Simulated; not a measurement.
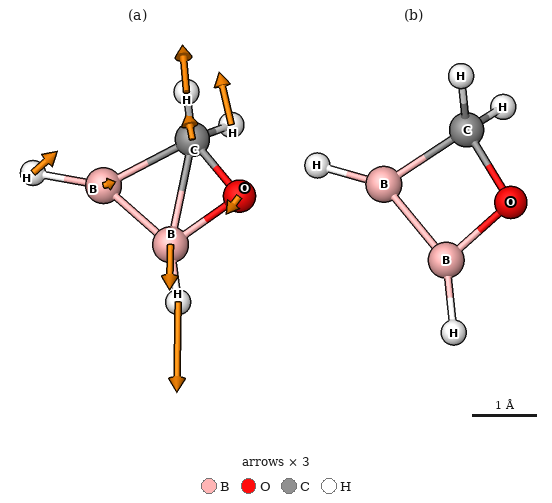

The structure of CH$_{4}$B$_{2}$O before (left) and after (right) a relaxation, at one scale. The orange arrows give the displacements, 3 times their true length.

A ball-and-stick model, seen at a tilt.



All numbers below come from RKS PBE-D4/def2-SVP.

Input file:
```yaml
crystal:
  periodic: [false, false, false]
  atoms:
    - {symbol: B, position_ang: [-0.495508, 0.852898, -0.439573]}
    - {symbol: B, position_ang: [0.575692, 0.529349, 0.687854]}
    - {symbol: O, position_ang: [0.723060, -0.813460, 0.692383]}
    - {symbol: C, position_ang: [-0.163205, -0.727279, -0.262345]}
    - {symbol: H, position_ang: [-1.191621, 1.651278, -1.103276]}
    - {symbol: H, position_ang: [1.140062, 0.961309, 1.351568]}
    - {symbol: H, position_ang: [-0.996680, -1.302251, 0.182208]}
    - {symbol: H, position_ang: [0.408200, -1.151844, -1.108819]}
basis:
  gaussian: {orbitals: def2-SVP}
hamiltonian: {xc: pbe, dispersion: d4}
relax: {f_tol: 0.03, max_steps: 250}
```

Run as
```bash
dft run in.yaml --threads 2 --pin off --events-out ev --progress --plain --max-ram 4352MiB
```

Summarise the run.

After 6 geometry steps the energy has fallen by 3.508 eV. Largest force component: 7 eV/Å at the start, 0.0042 eV/Å at the end. H6 moves most after the best rigid fit: 0.50 Å. Largest moves by element: H 0.50 Å, B 0.26 Å, C 0.16 Å, O 0.12 Å. Near-neighbour distances that change, for instance: B2–C4 1.740 → 2.143 Å, B2–H6 0.972 → 1.217 Å, O3–C4 1.306 → 1.490 Å, B1–B2 1.588 → 1.737 Å. Bond angles that change, for instance: B1–B2–O3 106.2° → 90.6°, B2–O3–C4 81.8° → 96.7°, B2–B1–C4 65.6° → 80.0°. The run took 7 s on 2 threads of Intel Xeon 6975P-C, with other jobs on the host.
